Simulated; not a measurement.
**CH3 (methyl radical): MRCISD+Q(1,5)/3-21G (accuracy low, ground state)**

Aim: the energy difference between two shapes of CH3 (methyl radical) at MRCISD+Q(1,5)/3-21G (accuracy low, ground state), from 2 runs. 

The results are computed with an electronic-structure code.

## (1) The system as given

The species is CH3 (4 atoms), typed as a doublet with charge 0. As SMILES, `[CH3]`. The coordinates come from a PBE0-D4/def2-TZVP relaxation.

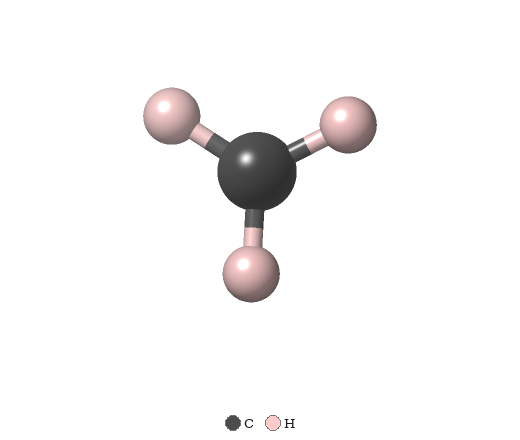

The structure, seen from a chosen angle (carbon dark grey, hydrogen pink).

## (2) The energy at MRCISD+Q(1,5)/3-21G (accuracy low, ground state)

The input, run.yaml:

```yaml
crystal:
  periodic: [false, false, false]
  atoms:
    - {symbol: C, position_ang: [-0.000000, -0.000000, 0.000000]}
    - {symbol: H, position_ang: [0.091200, 0.901900, 0.587200]}
    - {symbol: H, position_ang: [-0.883200, -0.167600, -0.598700]}
    - {symbol: H, position_ang: [0.792000, -0.734300, 0.011400]}
basis:
  gaussian: {orbitals: 3-21G.json}
total_charge: 0
magnetization: {spin_polarized: false, initial_magnetization: 1}
hamiltonian: {pseudopotentials: {relativity: none}}
correlation:
  method: fic_mrcisd_q
  active_space: {window: {electrons: 1, orbitals: 5}, states: [{multiplicity: 2, weights: [1]}], root: 0}
  electrons: all
accuracy: low
```

The basis set 3-21G is read from a file made from the Basis Set Exchange's data (not shown).

Started as:

```sh
$ dft run run.yaml --threads 1 --pin off --max-ram 2610MiB --events-out events.jsonl --progress --plain --runs-dir runs
```

Log:

```text
Warning: RAYON_NUM_THREADS=1 ignored (pool sized by the plan → 1); use --threads N
Functional definition: HF
  name "HF"
  exchange = exact_x
  correlation = 0
188 factors; integrals over basis functions are off by at most 1.0e-3 eV
mean field evaluation 1: about -1070.1628 eV, gradient 1.1e1 eV
mean field evaluation 2: about -1070.1558 eV, gradient 1.1e1 eV
mean field evaluation 4: about -1070.4726 eV, gradient 7.4e-1 eV
mean field evaluation 8: about -1070.4738 eV, gradient 7.8e-5 eV
mean field -1070.47383518 eV, -39.3391878497 hartree, gradient 1.5e-6 eV, S^2 0.750000; 0 other end points of the search recorded, 0 dependent functions left out
reference -1070.47383518 eV, -39.3391878497 hartree; 5, 4 occupied and 10, 11 virtual orbitals, 188 factors
state -1070.47383518 eV, -39.3391878497 hartree
contracted CI cycle   1: correlation 0.00000000 eV, 0.0000000000 hartree, residual 1.40e1 eV
contracted CI cycle   2: correlation -2.48455478 eV, -0.0913057041 hartree, residual 2.36e0 eV
contracted CI cycle   3: correlation -2.58221026 eV, -0.0948944769 hartree, residual 5.90e-1 eV
contracted CI cycle   4: correlation -2.58786112 eV, -0.0951021420 hartree, residual 1.04e-1 eV
contracted CI cycle   5: correlation -2.58805687 eV, -0.0951093358 hartree, residual 2.05e-2 eV
contracted CI cycle   6: correlation -2.58806463 eV, -0.0951096210 hartree, residual 5.26e-3 eV
contracted CI cycle   7: correlation -2.58806502 eV, -0.0951096354 hartree, residual 1.29e-3 eV
state -1070.47383518 eV, -39.3391878497 hartree; corrected -1073.17772732 eV, -39.4385540531 hartree
WARN: 4 active orbitals are nearly empty or full. The corrections depend on them more than the energy does, and are more stable in an active space without them
Total energy: -1073.17772732 eV, -39.4385540531 hartree
```

It took 0.26 s on 1 thread of Arm Neoverse V1, shared host.

## (3) The distorted shape

The input, run.yaml:

```yaml
crystal:
  periodic: [false, false, false]
  atoms:
    - {symbol: C, position_ang: [-0.064048, 0.062147, 0.103555]}
    - {symbol: H, position_ang: [0.100186, 0.881390, 0.459854]}
    - {symbol: H, position_ang: [-0.898180, -0.261693, -0.573857]}
    - {symbol: H, position_ang: [0.910872, -0.671835, -0.018705]}
basis:
  gaussian: {orbitals: 3-21G.json}
total_charge: 0
magnetization: {spin_polarized: false, initial_magnetization: 1}
hamiltonian: {pseudopotentials: {relativity: none}}
correlation:
  method: fic_mrcisd_q
  active_space: {window: {electrons: 1, orbitals: 5}, states: [{multiplicity: 2, weights: [1]}], root: 0}
  electrons: all
accuracy: low
```

The basis set 3-21G is read from a file made from the Basis Set Exchange's data (not shown).

Started as:

```sh
$ dft run run.yaml --threads 1 --pin off --max-ram 2610MiB --events-out events.jsonl --progress --plain --runs-dir runs
```

Log, shortened:

```text
Warning: RAYON_NUM_THREADS=1 ignored (pool sized by the plan → 1); use --threads N
Functional definition: HF
  name "HF"
[...]
188 factors; integrals over basis functions are off by at most 9.3e-4 eV
[...]
mean field -1069.30828604 eV, -39.2963547087 hartree, gradient 2.2e-6 eV, S^2 0.750000; 0 other end points of the search recorded, 0 dependent functions left out
reference -1069.30828604 eV, -39.2963547087 hartree; 5, 4 occupied and 10, 11 virtual orbitals, 188 factors
state -1069.30828604 eV, -39.2963547087 hartree
contracted CI cycle   1: correlation 0.00000000 eV, 0.0000000000 hartree, residual 1.39e1 eV
contracted CI cycle   2: correlation -2.47712905 eV, -0.0910328135 hartree, residual 2.47e0 eV
contracted CI cycle   3: correlation -2.59042456 eV, -0.0951963467 hartree, residual 6.68e-1 eV
contracted CI cycle   4: correlation -2.59801770 eV, -0.0954753893 hartree, residual 1.31e-1 eV
contracted CI cycle   5: correlation -2.59834476 eV, -0.0954874086 hartree, residual 2.80e-2 eV
contracted CI cycle   6: correlation -2.59835939 eV, -0.0954879465 hartree, residual 7.38e-3 eV
contracted CI cycle   7: correlation -2.59836023 eV, -0.0954879773 hartree, residual 1.94e-3 eV
contracted CI cycle   8: correlation -2.59836027 eV, -0.0954879788 hartree, residual 5.75e-4 eV
state -1069.30828604 eV, -39.2963547087 hartree; corrected -1072.02934444 eV, -39.3963517604 hartree
WARN: 4 active orbitals are nearly empty or full. The corrections depend on them more than the energy does, and are more stable in an active space without them
Total energy: -1072.02934444 eV, -39.3963517604 hartree
```

Run time: 0.28 s. Hardware: 1 thread of Arm Neoverse V1, shared host.

## (4) Results

At MRCISD+Q(1,5)/3-21G (accuracy low, ground state):

```
                              quantity         value
             first shape: total energy  -39.43855 Eh
         distorted shape: total energy  -39.39635 Eh
energy change with the atoms displaced      1.148 eV
```

With the atoms displaced the energy rises by 1.15 eV (111 kJ/mol). The first shape isn't relaxed at this level, so the change isn't measured from a minimum. The accuracy setting (first shape) is loose, so the last digits carry no meaning. The accuracy setting (distorted shape) is loose, so the last digits carry no meaning.
